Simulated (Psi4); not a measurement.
## Molecular dynamics of SiH3O2 (part 1 of 2)

System: SiH3O2, multiplicity 2, SMILES O[SiH]O.
Method: HF/6-31+G*, UHF (Psi4 1.11).

The geometry comes from this level: PBE0-D4/def2-TZVP.

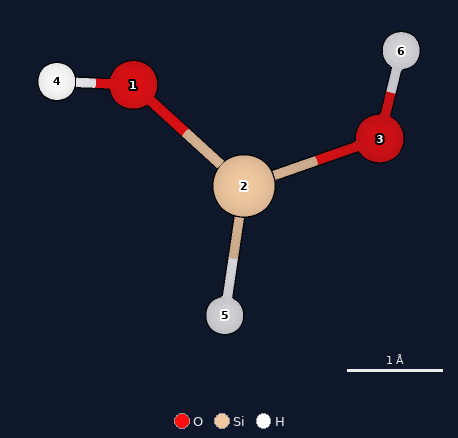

Figure 1. The input geometry (ball-and-stick view, seen on its broad side; atoms are numbered from 1 in the order of the input).

### Input file (run.py)
```python
import numpy as np
from ase.calculators.psi4 import Psi4
from ase import Atoms
from ase import units
from ase.md.velocitydistribution import MaxwellBoltzmannDistribution, Stationary
from ase.md.verlet import VelocityVerlet

mol = Atoms(['O', 'Si', 'O', 'H', 'H', 'H'], positions=[
    [-1.186200, -0.443400, -0.202500],
    [0.358900, 0.083300, -0.457100],
    [1.071000, 0.255000, 1.010900],
    [-1.625300, -0.879000, -0.934700],
    [0.393800, 1.459300, -1.043800],
    [0.987700, -0.475200, 1.627200],
])
calc = Psi4(atoms=mol, method='scf', basis='6-31+G*', memory='1600MB', num_threads=1, charge=0, multiplicity=2, label='psi4-calc', reference='uhf')
mol.calc = calc

MaxwellBoltzmannDistribution(mol, temperature_K=1000.0, rng=np.random.default_rng(979))
Stationary(mol)
dyn = VelocityVerlet(mol, 1.0 * units.fs)
def show():
    ep, ek = mol.get_potential_energy(), mol.get_kinetic_energy()
    print(f'step {dyn.nsteps:3d}  Epot {ep:14.6f}  Ekin {ek:9.6f}  Etot {ep + ek:14.6f} eV  T {mol.get_temperature():7.1f} K')
dyn.attach(show)
dyn.run(40)
```

Launched with:
```bash
python run.py
```

### Log
```
gradient() will perform analytic gradient computation.

   => Loading Basis Set <=

    Name: 6-31+G*
    Role: ORBITAL
    Keyword: BASIS

         ---------------------------------------------------------
                                   SCF
                              UHF Reference
                        1 Threads,   1525 MiB Core
         ---------------------------------------------------------

  ==> Geometry <==

    Molecular point group: c1
    Full point group: C1

    Geometry (in Angstrom), charge = 0, multiplicity = 2:

       Center              X                  Y                   Z               Mass
    ------------   -----------------  -----------------  -----------------  -----------------
         O           -1.211377199522    -0.524440913495    -0.055991345792    15.994914619570
         SI           0.154830290796     0.231991865544    -0.486377194646    27.976926534650
         O            1.046290490777     0.047750811277     0.887569845900    15.994914619570
         H           -2.015418927384    -0.288875694605    -0.530318207040     1.007825032230
         H           -0.087141120998     1.696805657987    -0.715124050573     1.007825032230
         H            0.424562572977    -0.282538085085     1.549375901113     1.007825032230

  Running in c1 symmetry.

  Rotational constants: A =      0.77671  B =      0.29408  C =      0.22230 [cm^-1]
  Rotational constants: A =  23285.31477  B =   8816.23203  C =   6664.41684 [MHz]
  Nuclear repulsion =  113.463980582126212

  Charge       = 0
  Multiplicity = 2
  Electrons    = 33
  Nalpha       = 17
  Nbeta        = 16

  ==> Algorithm <==

  SCF Algorithm Type is DF.
  DIIS enabled.
  MOM disabled.
  Fractional occupation disabled.
  Guess Type is SAD.
  Energy threshold   = 1.00e-08
  Density threshold  = 1.00e-08
  Integral threshold = 1.00e-12

  ==> Primary Basis <==

  Basis Set: 6-31+G*
    Blend: 6-31+G*
    Number of shells: 32
    Number of basis functions: 67
    Number of Cartesian functions: 67
    Spherical Harmonics?: false
    Max angular momentum: 2

   => Loading Basis Set <=

    Name: (6-31+G* AUX)
    Role: JKFIT
    Keyword: DF_BASIS_SCF

  ==> Integral Setup <==

  DFHelper Memory: AOs need 0.017 GiB; user supplied 1.118 GiB.
  SCF_SUBTYPE=INCORE selected. In-core MEM_DF algorithm will be used.
  Using in-core AOs.

  ==> MemDFJK: Density-Fitted J/K Matrices <==

    J tasked:                   Yes
    K tasked:                   Yes
    wK tasked:                   No
    Memory [MiB]:              1144
    Algorithm:                 Core
    Schwarz Cutoff:           1E-12
    Mask sparsity (%):       0.1337
    Fitting Condition:        1E-10

   => Auxiliary Basis Set <=

  Basis Set: (6-31+G* AUX)
    Blend: HEAVY-AUG-CC-PVDZ-JKFIT
    Number of shells: 123
    Number of basis functions: 427
    Number of Cartesian functions: 427
    Spherical Harmonics?: false
    Max angular momentum: 3

  Minimum eigenvalue in the overlap matrix is 9.6389703617E-04.
  Reciprocal condition number of the overlap matrix is 1.2082716697E-04.
    Using symmetric orthogonalization.

  ==> Pre-Iterations <==

  SCF Guess: Superposition of Atomic Densities via on-the-fly atomic UHF (no occupation information).

   -------------------------
    Irrep   Nso     Nmo
   -------------------------
     A         67      67
   -------------------------
    Total      67      67
   -------------------------

  ==> Iterations <==

                           Total Energy        Delta E     RMS |[F,P]|

   @DF-UHF iter SAD:  -439.56430504810828   -4.39564e+02   0.00000e+00
   @DF-UHF iter   1:  -440.26980225962569   -7.05497e-01   8.94121e-03 DIIS/ADIIS
   @DF-UHF iter   2:  -440.36813938168990   -9.83371e-02   5.81504e-03 DIIS/ADIIS
   @DF-UHF iter   3:  -440.42183940819416   -5.37000e-02   6.03532e-04 DIIS/ADIIS
   @DF-UHF iter   4:  -440.42322265609982   -1.38325e-03   1.12659e-04 DIIS/ADIIS
   @DF-UHF iter   5:  -440.42331082186581   -8.81658e-05   3.85833e-05 DIIS
   @DF-UHF iter   6:  -440.42332412456005   -1.33027e-05   1.52373e-05 DIIS
   @DF-UHF iter   7:  -440.42332569042890   -1.56587e-06   7.48887e-06 DIIS
   @DF-UHF iter   8:  -440.42332605600876   -3.65580e-07   2.37092e-06 DIIS
   @DF-UHF iter   9:  -440.42332610022902   -4.42203e-08   9.03584e-07 DIIS
   @DF-UHF iter  10:  -440.42332610792357   -7.69455e-09   3.39827e-07 DIIS
   @DF-UHF iter  11:  -440.42332610912712   -1.20355e-09   1.13750e-07 DIIS
   @DF-UHF iter  12:  -440.42332610925126   -1.24146e-10   3.70584e-08 DIIS
   @DF-UHF iter  13:  -440.42332610926286   -1.15961e-11   1.25293e-08 DIIS
   @DF-UHF iter  14:  -440.42332610926405   -1.19371e-12   5.03513e-09 DIIS
  Energy and wave function converged.

  ==> Post-Iterations <==

   @Spin Contamination Metric:   4.106951540E-03
   @S^2 Expected:                7.500000000E-01
   @S^2 Observed:                7.541069515E-01
   @S   Expected:                5.000000000E-01
   @S   Observed:                5.000000000E-01

    Orbital Energies [Eh]
    ---------------------

    Alpha Occupied:

       1A    -68.822293     2A    -20.594264     3A    -20.570779
       4A     -6.174155     5A     -4.284531     6A     -4.278303
       7A     -4.276588     8A     -1.383950     9A     -1.340066
      10A     -0.776584    11A     -0.715597    12A     -0.629339
      13A     -0.590523    14A     -0.553233    15A     -0.535939
      16A     -0.511747    17A     -0.336437

    Alpha Virtual:

      18A      0.054875    19A      0.070418    20A      0.079824
      21A      0.090448    22A      0.177367    23A      0.193655
      24A      0.224289    25A      0.256620    26A      0.270826
      27A      0.275947    28A      0.283958    29A      0.301901
      30A      0.317363    31A      0.349542    32A      0.400098
      33A      0.421750    34A      0.443185    35A      0.483079
      36A      0.534165    37A      0.596612    38A      0.631853
      39A      0.819756    40A      0.836415    41A      0.886314
      42A      1.005376    43A      1.201640    44A      1.310424
      45A      1.343956    46A      1.403919    47A      1.433340
      48A      1.445812    49A      1.476893    50A      1.499664
      51A      1.534031    52A      1.597753    53A      1.720067
      54A      1.803758    55A      2.026882    56A      2.036415
      57A      2.086703    58A      2.205360    59A      2.263049
      60A      2.311240    61A      2.759593    62A      2.785061
      63A      2.959229    64A      3.083651    65A      3.298049
      66A      4.297377    67A      4.413171

    Beta Occupied:

       1A    -68.816952     2A    -20.590825     3A    -20.567903
       4A     -6.165340     5A     -4.274935     6A     -4.273987
       7A     -4.265772     8A     -1.374723     9A     -1.331685
      10A     -0.762006    11A     -0.703271    12A     -0.615908
      13A     -0.571179    14A     -0.538812    15A     -0.516596
      16A     -0.483956

    Beta Virtual:

      17A      0.040342    18A      0.061063    19A      0.074279
      20A      0.084846    21A      0.121982    22A      0.203548
      23A      0.214150    24A      0.244049    25A      0.258852
      26A      0.275565    27A      0.280198    28A      0.291012
      29A      0.305279    30A      0.323700    31A      0.362255
      32A      0.404151    33A      0.424289    34A      0.456282
      35A      0.504600    36A      0.562375    37A      0.616781
      38A      0.646179    39A      0.851372    40A      0.860835
      41A      0.922454    42A      1.044778    43A      1.208514
      44A      1.313033    45A      1.347345    46A      1.415855
      47A      1.444966    48A      1.455960    49A      1.482918
      50A      1.509699    51A      1.539185    52A      1.599655
      53A      1.722261    54A      1.806141    55A      2.030262
      56A      2.039554    57A      2.089582    58A      2.213686
      59A      2.268562    60A      2.317267    61A      2.763273
      62A      2.787937    63A      2.963013    64A      3.087833
      65A      3.311697    66A      4.300383    67A      4.416058

    Final Occupation by Irrep:
              A
    DOCC [    16 ]
    SOCC [     1 ]
    NA   [    17 ]
    NB   [    16 ]

  @DF-UHF Final Energy:  -440.42332610926405

   => Energetics <=

    Nuclear Repulsion Energy =            113.4639805821262115
    One-Electron Energy =                -835.5464337270402666
    Two-Electron Energy =                 281.6591270356500445
    Total Energy =                       -440.4233261092640532

  UHF NO Occupations:
  HONO-2 :   15  A 1.9996872
  HONO-1 :   16  A 1.9984903
  HONO-0 :   17  A 1.0000000
  LUNO+0 :   18  A 0.0015097
  LUNO+1 :   19  A 0.0003128
  LUNO+2 :   20  A 0.0001652
  LUNO+3 :   21  A 0.0000270

Computation Completed

Properties will be evaluated at   0.000000,   0.000000,   0.000000 [a0]

Properties computed using the SCF density matrix

 Multipole Moments:

 ------------------------------------------------------------------------------------
     Multipole            Electronic (a.u.)      Nuclear  (a.u.)        Total (a.u.)
 ------------------------------------------------------------------------------------

 L = 1.  Multiply by 2.5417464519 to convert [e a0] to [Debye]
 Dipole X            :          0.6085302           -1.5704892           -0.9619590
 Dipole Y            :         -0.9390218            1.0577878            0.1187659
 Dipole Z            :         -0.7373906            0.2783206           -0.4590700
 Magnitude           :                                                    1.0724811

 ------------------------------------------------------------------------------------

	total time  =          0 seconds =       0.00 minutes

         ------------------------------------------------------------
                                   SCF GRAD
         ------------------------------------------------------------

  ==> Geometry <==

    Molecular point group: c1
    Full point group: C1

    Geometry (in Angstrom), charge = 0, multiplicity = 2:

       Center              X                  Y                   Z               Mass
    ------------   -----------------  -----------------  -----------------  -----------------
         O           -1.211377199522    -0.524440913495    -0.055991345792    15.994914619570
         SI           0.154830290796     0.231991865544    -0.486377194646    27.976926534650
         O            1.046290490777     0.047750811277     0.887569845900    15.994914619570
         H           -2.015418927384    -0.288875694605    -0.530318207040     1.007825032230
         H           -0.087141120998     1.696805657987    -0.715124050573     1.007825032230
         H            0.424562572977    -0.282538085085     1.549375901113     1.007825032230

  Nuclear repulsion =  113.463980582126212

  ==> Basis Set <==

  Basis Set: 6-31+G*
    Blend: 6-31+G*
    Number of shells: 32
    Number of basis functions: 67
    Number of Cartesian functions: 67
    Spherical Harmonics?: false
    Max angular momentum: 2

  ==> DFJKGrad: Density-Fitted SCF Gradients <==

    Gradient:                    1
    J tasked:                  Yes
    K tasked:                  Yes
    wK tasked:                  No
    Integrals threads:           1
    Memory [MiB]:             1144
    Schwarz Cutoff:          1E-12
    Fitting Condition:       1E-10

   => Auxiliary Basis Set <=

  Basis Set: (6-31+G* AUX)
    Blend: HEAVY-AUG-CC-PVDZ-JKFIT
    Number of shells: 123
    Number of basis functions: 427
    Number of Cartesian functions: 427
    Spherical Harmonics?: false
    Max angular momentum: 3

  -Total Gradient:
     Atom            X                  Y                   Z
    ------   -----------------  -----------------  -----------------
       1        0.040062288001     0.002126707738     0.010927727883
       2       -0.025754860771    -0.019699231344     0.000514334331
       3        0.013209864139     0.007141406654    -0.007600368116
       4       -0.010924924331     0.007955193028    -0.009803482781
       5        0.001063626546     0.006388616450     0.002919153833
       6       -0.017655993583    -0.003912692525     0.003042634850

	total time  =          0 seconds =       0.00 minutes
```

### Standard output
```
step   0  Epot  -11984.672190  Ekin  0.354607  Etot  -11984.317583 eV  T   457.2 K
step   1  Epot  -11984.648168  Ekin  0.332022  Etot  -11984.316146 eV  T   428.1 K
step   2  Epot  -11984.631339  Ekin  0.314729  Etot  -11984.316610 eV  T   405.8 K
step   3  Epot  -11984.615197  Ekin  0.297157  Etot  -11984.318039 eV  T   383.2 K
step   4  Epot  -11984.579980  Ekin  0.262650  Etot  -11984.317330 eV  T   338.7 K
step   5  Epot  -11984.536295  Ekin  0.221213  Etot  -11984.315082 eV  T   285.2 K
step   6  Epot  -11984.514592  Ekin  0.199056  Etot  -11984.315536 eV  T   256.7 K
step   7  Epot  -11984.509787  Ekin  0.192664  Etot  -11984.317122 eV  T   248.4 K
step   8  Epot  -11984.500639  Ekin  0.184230  Etot  -11984.316409 eV  T   237.5 K
step   9  Epot  -11984.496238  Ekin  0.181093  Etot  -11984.315146 eV  T   233.5 K
step  10  Epot  -11984.514241  Ekin  0.198462  Etot  -11984.315779 eV  T   255.9 K
step  11  Epot  -11984.545353  Ekin  0.227941  Etot  -11984.317412 eV  T   293.9 K
step  12  Epot  -11984.566576  Ekin  0.249474  Etot  -11984.317103 eV  T   321.7 K
step  13  Epot  -11984.581919  Ekin  0.266352  Etot  -11984.315567 eV  T   343.4 K
step  14  Epot  -11984.610431  Ekin  0.293702  Etot  -11984.316729 eV  T   378.7 K
step  15  Epot  -11984.636428  Ekin  0.317951  Etot  -11984.318477 eV  T   410.0 K
step  16  Epot  -11984.636630  Ekin  0.319086  Etot  -11984.317544 eV  T   411.4 K
step  17  Epot  -11984.624032  Ekin  0.307896  Etot  -11984.316136 eV  T   397.0 K
step  18  Epot  -11984.618876  Ekin  0.302121  Etot  -11984.316755 eV  T   389.6 K
step  19  Epot  -11984.612127  Ekin  0.294006  Etot  -11984.318120 eV  T   379.1 K
step  20  Epot  -11984.584562  Ekin  0.267446  Etot  -11984.317116 eV  T   344.8 K
step  21  Epot  -11984.549676  Ekin  0.234453  Etot  -11984.315222 eV  T   302.3 K
step  22  Epot  -11984.531975  Ekin  0.215562  Etot  -11984.316412 eV  T   277.9 K
step  23  Epot  -11984.516696  Ekin  0.199023  Etot  -11984.317673 eV  T   256.6 K
step  24  Epot  -11984.487436  Ekin  0.171159  Etot  -11984.316276 eV  T   220.7 K
step  25  Epot  -11984.463625  Ekin  0.148598  Etot  -11984.315027 eV  T   191.6 K
step  26  Epot  -11984.463287  Ekin  0.147272  Etot  -11984.316015 eV  T   189.9 K
step  27  Epot  -11984.472453  Ekin  0.155137  Etot  -11984.317316 eV  T   200.0 K
step  28  Epot  -11984.473257  Ekin  0.157099  Etot  -11984.316158 eV  T   202.6 K
step  29  Epot  -11984.480942  Ekin  0.165922  Etot  -11984.315020 eV  T   213.9 K
step  30  Epot  -11984.509531  Ekin  0.192640  Etot  -11984.316891 eV  T   248.4 K
step  31  Epot  -11984.534414  Ekin  0.216462  Etot  -11984.317952 eV  T   279.1 K
step  32  Epot  -11984.540968  Ekin  0.224423  Etot  -11984.316545 eV  T   289.4 K
step  33  Epot  -11984.548694  Ekin  0.232965  Etot  -11984.315729 eV  T   300.4 K
step  34  Epot  -11984.569390  Ekin  0.252396  Etot  -11984.316995 eV  T   325.4 K
step  35  Epot  -11984.584886  Ekin  0.266764  Etot  -11984.318123 eV  T   344.0 K
step  36  Epot  -11984.579372  Ekin  0.262533  Etot  -11984.316838 eV  T   338.5 K
step  37  Epot  -11984.569746  Ekin  0.253899  Etot  -11984.315848 eV  T   327.4 K
step  38  Epot  -11984.568948  Ekin  0.251561  Etot  -11984.317387 eV  T   324.4 K
step  39  Epot  -11984.557500  Ekin  0.239625  Etot  -11984.317875 eV  T   309.0 K
step  40  Epot  -11984.529141  Ekin  0.212884  Etot  -11984.316256 eV  T   274.5 K
```

### Trajectory as extended XYZ (Å, eV, eV/Å), 41 frames, from step=0 to step=40
```
6
Properties=species:S:1:pos:R:3:forces:R:3 step=0 energy=-11984.67229
O    -1.1862   -0.4434   -0.2025   -0.2591  -0.3930  -0.6336
Si    0.3589    0.0833   -0.4571    0.0554   0.7087  -0.0776
O     1.0710    0.2550    1.0109   -0.0424  -0.7182   0.4483
H    -1.6253   -0.8790   -0.9347    0.1675   0.2667   0.5553
H     0.3938    1.4593   -1.0438   -0.0154  -0.4078   0.0264
H     0.9877   -0.4752    1.6272    0.0940   0.5437  -0.3188
6
Properties=species:S:1:pos:R:3:forces:R:3 step=1 energy=-11984.64827
O    -1.1769   -0.4436   -0.1936   -0.7068  -0.6360  -0.9652
Si    0.3544    0.0858   -0.4586    0.3889   0.7719  -0.1095
O     1.0699    0.2507    1.0055   -0.0546  -1.1161   0.8159
H    -1.6065   -0.8595   -0.9510    0.2219   0.3662   0.8644
H     0.3955    1.4609   -1.0293   -0.0379  -0.2881  -0.0661
H     0.9626   -0.4944    1.6136    0.1885   0.9020  -0.5396
6
Properties=species:S:1:pos:R:3:forces:R:3 step=2 energy=-11984.63144
O    -1.1680   -0.4442   -0.1853   -0.9297  -0.6625  -0.9383
Si    0.3500    0.0886   -0.4601    0.7211   0.7874  -0.1142
O     1.0687    0.2457    1.0006   -0.0290  -1.1079   0.8221
H    -1.5856   -0.8365   -0.9591    0.0594   0.2530   0.8128
H     0.3968    1.4597   -1.0154   -0.0583  -0.1211  -0.1698
H     0.9394   -0.5050    1.5948    0.2365   0.8510  -0.4126
6
Properties=species:S:1:pos:R:3:forces:R:3 step=3 energy=-11984.61529
O    -1.1596   -0.4451   -0.1775   -0.9560  -0.5222  -0.5718
Si    0.3458    0.0916   -0.4616    1.0403   0.7755  -0.1050
O     1.0676    0.2401    0.9963    0.0650  -0.7087   0.5099
H    -1.5641   -0.8110   -0.9594   -0.2796  -0.0184   0.4195
H     0.3976    1.4573   -1.0031   -0.0765   0.0658  -0.2715
H     0.9184   -0.5075    1.5721    0.2069   0.4081   0.0189
6
Properties=species:S:1:pos:R:3:forces:R:3 step=4 energy=-11984.58008
O    -1.1519   -0.4464   -0.1701   -0.9020  -0.3366  -0.0574
Si    0.3420    0.0949   -0.4632    1.3339   0.7584  -0.1027
O     1.0664    0.2340    0.9922    0.2214  -0.1085   0.0593
H    -1.5453   -0.7858   -0.9557   -0.6693  -0.3215  -0.1197
H     0.3977    1.4556   -0.9934   -0.0929   0.2371  -0.3553
H     0.8994   -0.5061    1.5496    0.1089  -0.2289   0.5759
6
Properties=species:S:1:pos:R:3:forces:R:3 step=5 energy=-11984.53639
O    -1.1446   -0.4479   -0.1627   -0.9485  -0.2633   0.2537
Si    0.3387    0.0985   -0.4648    1.5869   0.7577  -0.1294
O     1.0654    0.2279    0.9881    0.3679   0.3066  -0.2162
H    -1.5329   -0.7636   -0.9531   -0.9182  -0.4933  -0.4479
H     0.3968    1.4561   -0.9872   -0.1088   0.3559  -0.4062
H     0.8814   -0.5068    1.5326    0.0207  -0.6636   0.9459
```

Run time: the Psi4 run behind this (6 atoms in its input) took 27 s of wall time on one thread of Intel Xeon Platinum 8581C (Emerald Rapids). The host was shared with other jobs, which can slow a run.
